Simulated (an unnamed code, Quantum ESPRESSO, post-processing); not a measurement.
# Ta(100), 5 layers: capacitance across a vacuum gap, part 4 of 6

Wanted: the capacitance of Ta(100), 5 layers by the effective screening medium.

Quantum ESPRESSO 7.5; plane-wave DFT, PBE, GBRV ultrasoft pseudopotentials; geometry by the unnamed code with PAW datasets.

So far. Step 6 (SCF with pw.x: charge 0.0164 e): The electrode's potential over the Fermi level goes from 3.748 to 4.520 eV, the far face's from 3.991 to 3.984 eV. Step 7 (Ground state: charge 0.0329 e): The electrode's potential over the Fermi level goes from 4.520 to 5.329 eV, the far face's from 3.984 to 3.989 eV.

## (8) SCF with pw.x: charge 0.0657 e

Input file q5.in:

```
&control
  prefix = 'q5'
  outdir = './out'
  pseudo_dir = './pseudo'
  calculation = 'scf'
  tprnfor = .true.
/
&system
  ibrav = 0
  nat = 5
  ntyp = 1
  ecutwfc = 40
  ecutrho = 200
  occupations = 'smearing'
  smearing = 'mv'
  degauss = 0.02
  assume_isolated = 'esm'
  esm_bc = 'bc3'
  tot_charge = 0.0657
/
&electrons
  conv_thr = 1e-08
  mixing_beta = 0.4
  electron_maxstep = 120
  mixing_mode = 'local-TF'
  startingpot = 'file'
/
ATOMIC_SPECIES
  Ta  180.9479  ta_pbe_v1.uspp.F.UPF
CELL_PARAMETERS angstrom
  3.31000000000000 0.00000000000000 0.00000000000000
  0.00000000000000 3.31000000000000 0.00000000000000
  0.00000000000000 0.00000000000000 21.62000000000000
ATOMIC_POSITIONS crystal
  Ta  0.000000000000 0.000000000000 -0.033382034364
  Ta  0.500000000000 0.500000000000 0.043167456836
  Ta  0.000000000000 0.000000000000 0.119716948036
  Ta  0.500000000000 0.500000000000 0.198022478801
  Ta  -0.000000000000 0.000000000000 0.264649379415
K_POINTS automatic
  8 8 1 0 0 0
```

The run is started by

```bash
$ cp -r out/q4.save out/q5.save
$ OMP_NUM_THREADS=1 mpirun -n 4 pw.x -nk 4 -in q5.in > q5.out
```

The log of the run:

```text
[banner, memory and clock lines left out]
Program PWSCF v.7.5 starts
[...]
Message from routine setup:
[...]
number of electrons       =        64.93
     number of Kohn-Sham states=           39
     kinetic-energy cutoff     =      40.0000  Ry
     charge density cutoff     =     200.0000  Ry
[...]
number of k points=    15  Marzari-Vanderbilt smearing, width (Ry)=  0.0200
[...]
Dense  grid:    76163 G-vectors     FFT dimensions: (  30,  30, 192)
[...]
The initial density is read from file :
[...]
negative rho (up, down):  4.900E-01 0.000E+00
     Starting wfcs are   65 randomized atomic wfcs
[...]
negative rho (up, down):  4.904E-01 0.000E+00
[...]
estimated scf accuracy    <       6.05567092 Ry
[...]
negative rho (up, down):  4.906E-01 0.000E+00
[...]
estimated scf accuracy    <       0.29811680 Ry
[...]
negative rho (up, down):  4.904E-01 0.000E+00
[...]
estimated scf accuracy    <       0.05934064 Ry
[...]
negative rho (up, down):  4.902E-01 0.000E+00
[...]
estimated scf accuracy    <       0.19586572 Ry
[...]
negative rho (up, down):  4.898E-01 0.000E+00
[...]
estimated scf accuracy    <       0.02267125 Ry
[...]
negative rho (up, down):  4.897E-01 0.000E+00
[...]
estimated scf accuracy    <       0.01181255 Ry
[...]
negative rho (up, down):  4.895E-01 0.000E+00
[...]
estimated scf accuracy    <       0.00657324 Ry
[...]
negative rho (up, down):  4.892E-01 0.000E+00
[...]
estimated scf accuracy    <       0.00505877 Ry
[...]
negative rho (up, down):  4.893E-01 0.000E+00
[...]
estimated scf accuracy    <       0.01503074 Ry
[...]
negative rho (up, down):  4.895E-01 0.000E+00
[...]
estimated scf accuracy    <       0.00489970 Ry
[...]
negative rho (up, down):  4.895E-01 0.000E+00
[...]
estimated scf accuracy    <       0.00125540 Ry
[...]
negative rho (up, down):  4.895E-01 0.000E+00
[...]
estimated scf accuracy    <       0.00047609 Ry
[...]
negative rho (up, down):  4.897E-01 0.000E+00
[...]
estimated scf accuracy    <       0.00018129 Ry
[...]
negative rho (up, down):  4.897E-01 0.000E+00
[...]
estimated scf accuracy    <       0.00028115 Ry
[...]
negative rho (up, down):  4.902E-01 0.000E+00
[...]
estimated scf accuracy    <       0.00027679 Ry
[...]
negative rho (up, down):  4.901E-01 0.000E+00
[...]
estimated scf accuracy    <       0.00003026 Ry
[...]
negative rho (up, down):  4.901E-01 0.000E+00
[...]
estimated scf accuracy    <       0.00003039 Ry
[...]
negative rho (up, down):  4.901E-01 0.000E+00
[...]
estimated scf accuracy    <       0.00002144 Ry
[...]
negative rho (up, down):  4.901E-01 0.000E+00
[...]
estimated scf accuracy    <       0.00002978 Ry
[...]
negative rho (up, down):  4.902E-01 0.000E+00
[...]
estimated scf accuracy    <       0.00001192 Ry
[...]
negative rho (up, down):  4.902E-01 0.000E+00
[...]
estimated scf accuracy    <       0.00000093 Ry
[...]
negative rho (up, down):  4.902E-01 0.000E+00
[...]
estimated scf accuracy    <       0.00000145 Ry
[...]
negative rho (up, down):  4.903E-01 0.000E+00
[...]
estimated scf accuracy    <       0.00000123 Ry
[...]
negative rho (up, down):  4.903E-01 0.000E+00
[...]
estimated scf accuracy    <       0.00000186 Ry
[...]
negative rho (up, down):  4.903E-01 0.000E+00
[...]
estimated scf accuracy    <       0.00000189 Ry
[...]
negative rho (up, down):  4.902E-01 0.000E+00
[...]
estimated scf accuracy    <       0.00000207 Ry
[...]
negative rho (up, down):  4.903E-01 0.000E+00
[...]
estimated scf accuracy    <       0.00000175 Ry
[...]
negative rho (up, down):  4.902E-01 0.000E+00
[...]
estimated scf accuracy    <       0.00000062 Ry
[...]
negative rho (up, down):  4.903E-01 0.000E+00
[...]
estimated scf accuracy    <       0.00000017 Ry
[...]
negative rho (up, down):  4.903E-01 0.000E+00
[...]
estimated scf accuracy    <       0.00000092 Ry
[...]
negative rho (up, down):  4.903E-01 0.000E+00
[...]
estimated scf accuracy    <       0.00000011 Ry
[...]
negative rho (up, down):  4.903E-01 0.000E+00
[...]
estimated scf accuracy    <       0.00000005 Ry
[...]
negative rho (up, down):  4.903E-01 0.000E+00
[...]
estimated scf accuracy    <       0.00000016 Ry
[...]
negative rho (up, down):  4.903E-01 0.000E+00
[...]
estimated scf accuracy    <       0.00000011 Ry
[...]
negative rho (up, down):  4.903E-01 0.000E+00
[...]
estimated scf accuracy    <       0.00000003 Ry
[...]
negative rho (up, down):  4.903E-01 0.000E+00
[...]
the Fermi energy is    -7.0275 ev
!    total energy              =    -709.10543754 Ry
     estimated scf accuracy    <          3.5E-09 Ry
     smearing contrib. (-TS)   =      -0.00048673 Ry
     internal energy E=F+TS    =    -709.10495082 Ry
[...]
one-electron contribution =  -35468.40449998 Ry
     hartree contribution      =   17704.41000378 Ry
     xc contribution           =    -210.86538680 Ry
     ewald contribution        =   17265.75493217 Ry
     convergence has been achieved in  36 iterations
     negative rho (up, down):  4.903E-01 0.000E+00
[...]
Total force =     0.081345     Total SCF correction =     0.000259
[...]
```

Hardware: 4 MPI ranks of Arm Neoverse V2, shared host.

Numbers from this step:

* Fermi energy: -7.027 eV
* vacuum line at the lower end of the cell, over the Fermi level: 3.982 eV
* slope of the potential above: 1.086 eV/Å
* vacuum line at the upper end of the cell, over the Fermi level: 7.028 eV

The electrode's potential over the Fermi level goes from 5.329 to 7.028 eV, the far face's from 3.989 to 3.982 eV.

Gauss's law asks for a slope of 180.95 q/A = 1.085 eV/Å in the gap; the run gives 1.086.

Each curve counts from the Fermi level of its own run.

The potential energy (potential at -0.0329 e) oscillates, so the rows of the table below give means over windows of 1.69 Å about each position, cut where the curve ends. Its maxima inside the range that stand out by 2 % of the span (Å: eV): 0.9: -4.87, 2.6: -4.93, 4.2: -4.95, 8.2: 3.38. Its minima: 0.0: -6.15, 1.8: -6.18, 3.4: -5.81, 5.1: -7.99.

The runs together. Potential energy against z; means over each step:

```
z (Å)  potential at -0.0329 e (eV)  potential at -0.0164 e (eV)  potential at 0 e (eV)  potential at 0.0164 e (eV)  potential at 0.0329 e (eV)  potential at 0.0657 e (eV)
-9.96                         4.01                         4.00                   3.99                        3.98                        3.99                        3.98
-8.28                         4.01                         3.99                   3.99                        3.98                        3.99                        3.98
-6.59                         4.00                         3.99                   3.98                        3.98                        3.99                        3.98
-4.90                         3.98                         3.97                   3.97                        3.97                        3.97                        3.97
-3.21                         3.61                         3.60                   3.60                        3.60                        3.61                        3.60
-1.52                        -2.12                        -2.12                  -2.12                       -2.13                       -2.12                       -2.12
 0.17                        -5.57                        -5.57                  -5.57                       -5.57                       -5.56                       -5.57
 1.86                        -5.52                        -5.52                  -5.52                       -5.52                       -5.52                       -5.52
 3.55                        -5.36                        -5.36                  -5.36                       -5.35                       -5.35                       -5.35
 5.24                        -6.43                        -6.43                  -6.42                       -6.43                       -6.42                       -6.43
 6.93                      -0.0113                      -0.0288                -0.0438                     -0.0580                     -0.0671                     -0.0654
 8.62                         3.26                         3.42                   3.61                        3.82                        4.05                        4.60
10.31                         2.68                         3.19                   3.74                        4.32                        4.93                        6.24
```

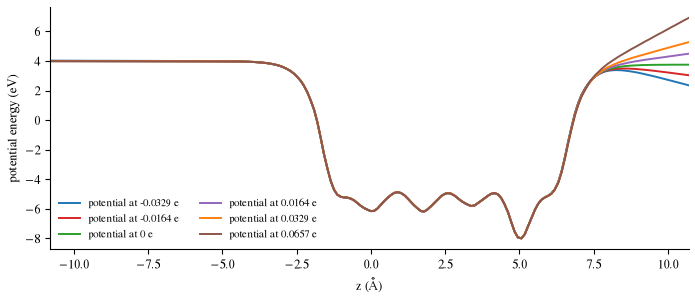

Potential energy, plotted against z.

## (9) Potential against charge, and the capacitance

Numbers from this step:

```
mean capacitance (straight-line fit) : 3.041 μF/cm²
effective gap ε₀/C                   : 2.912 Å
```

Electrode's potential less the Fermi level against charge of the slab:

| charge of the slab (1e13 e/cm²) | electrode's potential less the Fermi level (eV) |
| --- | --- |
| -3.00 | 2.29 |
| -1.50 | 3.01 |
| 0.00 | 3.75 |
| 1.50 | 4.52 |
| 3.00 | 5.33 |
| 6.00 | 7.03 |

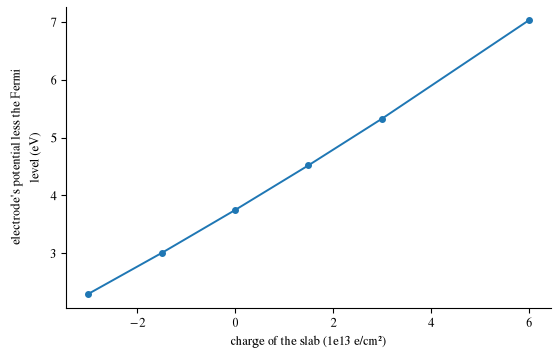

Electrode's potential less the Fermi level, plotted against charge of the slab.

The differential capacitance by charge of the slab:

```csv
charge of the slab (1e13 e/cm²),differential capacitance (μF/cm²)
-2.25,3.39
-0.75,3.23
0.75,3.11
2.25,2.98
4.50,2.82
```

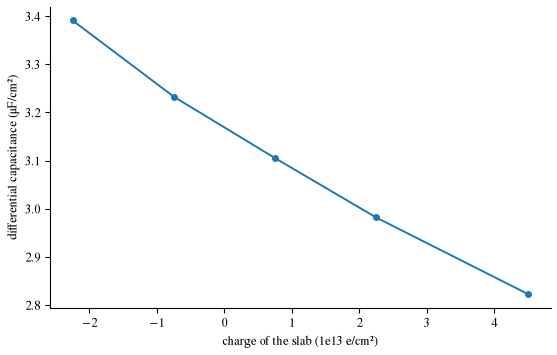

Differential capacitance against charge of the slab.

## (10) Self-consistent run: constant Fermi level -5.5 eV

GC-SCF turns the question round: the Fermi level is set (gcscf_mu, against the electrode) and the charge is found.

mu0.in is the input of step 8 with these lines changed:

```diff
@@ -1,3 +1,3 @@
 &control
-  prefix = 'q5'
+  prefix = 'mu0'
   outdir = './out'
@@ -18,10 +18,14 @@
   esm_bc = 'bc3'
-  tot_charge = 0.0657
+  lgcscf = .true.
+  gcscf_mu = -5.5
+  gcscf_conv_thr = 0.001
 /
 &electrons
-  conv_thr = 1e-08
-  mixing_beta = 0.4
-  electron_maxstep = 120
-  mixing_mode = 'local-TF'
-  startingpot = 'file'
+  conv_thr = 1e-09
+  mixing_beta = 0.2
+  electron_maxstep = 160
+  mixing_mode = 'TF'
+  diagonalization = 'rmm-davidson'
+  diago_rmm_conv = .false.
+  diago_full_acc = .true.
 /
```

The run is started by

```bash
$ OMP_NUM_THREADS=1 mpirun -n 4 pw.x -nk 4 -in mu0.in > mu0.out
```

The log of the run:

```text
[banner, memory and clock lines left out]
Program PWSCF v.7.5 starts
[citation notice left out]

[...]
Message from routine iosys:
[...]
Message from routine setup:
[...]
bravais-lattice index     =            0
     lattice parameter (alat)  =       6.2550  a.u.
     unit-cell volume          =    1598.4839 (a.u.)^3
     number of atoms/cell      =            5
     number of atomic types    =            1
     number of electrons       =        65.00
     number of Kohn-Sham states=           40
     kinetic-energy cutoff     =      40.0000  Ry
     charge density cutoff     =     200.0000  Ry
     scf convergence threshold =      1.0E-09
     mixing beta               =       0.2000
     number of iterations used =            8  TF        mixing
     Exchange-correlation= SLA  PW   PBE  PBE
                           (   1   4   3   4   0   0   0)

     Effective Screening Medium Method
     Boundary Conditions: Vacuum-Slab-Metal
     total charge in unit cell        =   0.0000
     grid points for fit at edges     =        4

     >>>>> Grand-Canonical SCF is activated <<<<<
     Initial Total Charge  =     0.000000 e
     Target Fermi Energy   =    -5.500000 eV
     Thr. of Fermi Energy  =     0.001000 eV
     Wave-shift of Kerker  =     0.400000 bohr^-1
     Wave-shift of Hartree =     1.500000 bohr^-1
     Mixing Rate of Fermi  =     0.050000

[...]
PseudoPot. # 1 for Ta read from file:
     ./pseudo/ta_pbe_v1.uspp.F.UPF
     Pseudo is Ultrasoft + core correction, Zval = 13.0
     Generated by new atomic code, or converted to UPF format
     Using radial grid of  921 points,  7 beta functions with:
                l(1) =   0
                l(2) =   0
                l(3) =   1
                l(4) =   1
                l(5) =   2
                l(6) =   2
                l(7) =   3
     Q(r) pseudized with  6 coefficients,  rinner =    1.300   1.300   1.300
                                                       1.300   1.300   1.300
                                                       1.300

     atomic species   valence    mass     pseudopotential
     Ta               13.00   180.94790     Ta( 1.00)

      8 Sym. Ops. (no inversion) found

[...]
number of k points=    15  Marzari-Vanderbilt smearing, width (Ry)=  0.0200
[...]
Dense  grid:    76163 G-vectors     FFT dimensions: (  30,  30, 192)

     Smooth grid:    54749 G-vectors     FFT dimensions: (  25,  25, 180)

     Initial potential from superposition of free atoms

     starting charge      64.9944, renormalised to      65.0000

     negative rho (up, down):  4.714E-01 0.000E+00
     Starting wfcs are   65 randomized atomic wfcs

     Self-consistent Calculation

     iteration #  1     ecut=    40.00 Ry     beta= 0.20
     Davidson diagonalization with overlap
     ethr =  1.00E-05,  avg # of iterations = 23.3

     negative rho (up, down):  4.741E-01 0.000E+00

     total energy              =    -709.23227406 Ry
     estimated scf accuracy    <       0.30636394 Ry

     total charge of GC-SCF    =      -0.00597445 e
     the Fermi energy          =      -7.17266004 eV
                        (error :       1.67266004 eV)

     iteration #  2     ecut=    40.00 Ry     beta= 0.20
[...]
negative rho (up, down):  4.773E-01 0.000E+00

[...]
total energy              =    -709.15634044 Ry
     estimated scf accuracy    <       0.11384165 Ry

     total charge of GC-SCF    =      -0.01019159 e
     the Fermi energy          =      -6.11962663 eV
                        (error :       0.61962663 eV)

     iteration #  3     ecut=    40.00 Ry     beta= 0.20
     RMM-DIIS diagonalization
     c_bands:  1 eigenvalues not converged
     c_bands:  1 eigenvalues not converged
[...]
negative rho (up, down):  4.807E-01 0.000E+00

[...]
total energy              =    -709.14835983 Ry
     estimated scf accuracy    <       0.05685541 Ry

     total charge of GC-SCF    =      -0.00283341 e
     the Fermi energy          =      -5.12000457 eV
                        (error :       0.37999543 eV)

     iteration #  4     ecut=    40.00 Ry     beta= 0.20
     RMM-DIIS diagonalization
[...]
negative rho (up, down):  4.838E-01 0.000E+00

[...]
total energy              =    -709.14313033 Ry
     estimated scf accuracy    <       0.04200671 Ry

     total charge of GC-SCF    =      -0.00183431 e
     the Fermi energy          =      -5.71854771 eV
                        (error :       0.21854771 eV)

     iteration #  5     ecut=    40.00 Ry     beta= 0.20
[...]
negative rho (up, down):  4.883E-01 0.000E+00

[...]
total energy              =    -709.11922194 Ry
     estimated scf accuracy    <       0.01515992 Ry

     total charge of GC-SCF    =       0.00280584 e
     the Fermi energy          =      -5.15153065 eV
                        (error :       0.34846935 eV)

     iteration #  6     ecut=    40.00 Ry     beta= 0.20
     RMM-DIIS diagonalization
[...]
negative rho (up, down):  4.873E-01 0.000E+00

[...]
total energy              =    -709.13521364 Ry
     estimated scf accuracy    <       0.03318526 Ry

     total charge of GC-SCF    =       0.00623129 e
     the Fermi energy          =      -4.90886451 eV
                        (error :       0.59113549 eV)

[...]
iteration # 37     ecut=    40.00 Ry     beta= 0.20
     RMM-DIIS diagonalization
[...]
negative rho (up, down):  4.902E-01 0.000E+00

[...]
total energy              =    -709.13453792 Ry
     estimated scf accuracy    <          6.7E-09 Ry

     total charge of GC-SCF    =       0.03627699 e
     the Fermi energy          =      -5.49982376 eV
                        (error :       0.00017624 eV)

     iteration # 38     ecut=    40.00 Ry     beta= 0.20
     RMM-DIIS diagonalization
[...]
negative rho (up, down):  4.902E-01 0.000E+00

[...]
total energy              =    -709.13449688 Ry
     estimated scf accuracy    <          2.7E-09 Ry

     total charge of GC-SCF    =       0.03627070 e
     the Fermi energy          =      -5.49971800 eV
                        (error :       0.00028200 eV)

     iteration # 39     ecut=    40.00 Ry     beta= 0.20
     RMM-DIIS diagonalization
[...]
negative rho (up, down):  4.902E-01 0.000E+00

[...]
total energy              =    -709.13449677 Ry
     estimated scf accuracy    <          2.4E-09 Ry

     total charge of GC-SCF    =       0.03628016 e
     the Fermi energy          =      -5.49969032 eV
                        (error :       0.00030968 eV)

     iteration # 40     ecut=    40.00 Ry     beta= 0.20
[...]
negative rho (up, down):  4.902E-01 0.000E+00

[...]
End of self-consistent calculation

          k = 0.0000 0.0000 0.0000 (  6787 PWs)   bands (ev):

   -73.7940 -73.5026 -72.8728 -72.7755 -72.5684 -40.3180 -40.1471 -40.1471
   -40.1339 -39.9542 -39.9542 -39.5795 -39.4283 -39.4283 -39.2693 -39.0728
   -39.0728 -38.9357 -38.8220 -38.8220 -13.0434 -11.5893  -9.6557  -9.3099
    -9.0541  -8.4897  -8.4889  -6.7437  -5.6266  -5.3563  -5.0487  -5.0487
    -4.9536  -4.8375  -4.8375  -4.4141  -4.4065  -4.4065  -4.2229  -2.9378

          k = 0.0000 0.1250 0.0000 (  6821 PWs)   bands (ev):

   -73.7927 -73.5006 -72.8677 -72.7776 -72.5695 -40.3222 -40.1832 -40.1504
   -40.1388 -39.9917 -39.9365 -39.5660 -39.5040 -39.4130 -39.2086 -39.1179
   -39.0819 -38.9038 -38.8448 -38.8433 -12.7185 -11.3316  -9.5350  -9.1086
    -8.8389  -8.5590  -8.1433  -6.7647  -5.8358  -5.6257  -5.5280  -5.4354
    -5.1773  -4.8786  -4.7525  -4.7524  -4.3875  -3.5765  -3.5262  -3.4778

[...]
the Fermi energy is    -5.4997 ev

!    total energy              =    -709.13439530 Ry
     estimated scf accuracy    <          6.9E-10 Ry

!    total charge of GC-SCF    =       0.03635657 e
     smearing contrib. (-TS)   =      -0.00060936 Ry
     internal energy E=F+TS    =    -709.13378594 Ry

     The total energy is F=E-TS. E is the sum of the following terms:
     one-electron contribution =  -35475.68627246 Ry
     hartree contribution      =   17711.68693980 Ry
     xc contribution           =    -210.87468858 Ry
     ewald contribution        =   17265.75493217 Ry
     pot.stat. contrib. (-muN) =      -0.01469687 Ry

     convergence has been achieved in  40 iterations

     negative rho (up, down):  4.902E-01 0.000E+00

     Forces acting on atoms (cartesian axes, Ry/au):

     atom    1 type  1   force =     0.00000000    0.00000000    0.05532520
     atom    2 type  1   force =     0.00000000    0.00000000   -0.05946016
     atom    3 type  1   force =     0.00000000    0.00000000    0.00440478
     atom    4 type  1   force =     0.00000000    0.00000000    0.00253620
     atom    5 type  1   force =     0.00000000    0.00000000   -0.00240250

     Total force =     0.081412     Total SCF correction =     0.000520

[...]
```

Read from the output:

| Quantity | Value |
| --- | --- |
| Fermi energy | -5.500 eV |
| charge found by GC-SCF | 0.03636 e |
| vacuum line at the lower end of the cell, over the Fermi level | 3.979 eV |
| slope of the potential above | 0.6028 eV/Å |
| vacuum line at the upper end of the cell, over the Fermi level | 5.501 eV |

The potential energy, planar mean oscillates, so the rows of the table below give means over windows of 2 Å about each position, cut where the curve ends. Its maxima inside the range that stand out by 2 % of the span (Å: eV): 0.9: -4.87, 2.6: -4.94, 4.2: -4.94. Its minima: 0.0: -6.16, 1.8: -6.18, 3.4: -5.81, 5.1: -8.00.

Electrostatic potential energy of an electron; zero at the Fermi level. The potential energy, planar mean by z; means over each step:

```
z (Å)  potential energy, planar mean (eV)
  -10                                3.98
   -8                                3.98
   -6                                3.97
   -4                                3.89
   -2                              0.0992
    0                               -5.52
    2                               -5.47
    4                               -5.79
    6                               -4.44
    8                                3.37
   10                                4.92
```

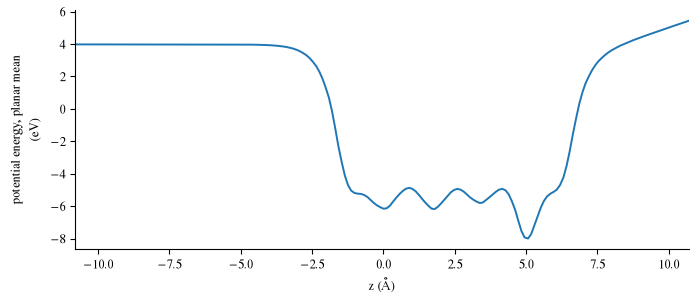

Potential energy, planar mean, plotted against z.

Gauss's law asks for a slope of 180.95 q/A = 0.600 eV/Å in the gap; the run gives 0.603.

(Continued in part 5 of 6.)

[Logs are printed without paths, hosts, clocks, repeated set-up lines and the standing remarks that a program may print on its own settings, such as how far it seeks lower states.]

[Hosts, paths, dates, database ids (printed as entryN), source tags and the programs' standing remarks are cut or masked in the printed files.]

[Maps of the electrostatic potential energy from the unnamed code leave out the sawtooth potential of an applied field or a dipole correction, so their vacuum need not be flat; planar profiles and work functions include it.]
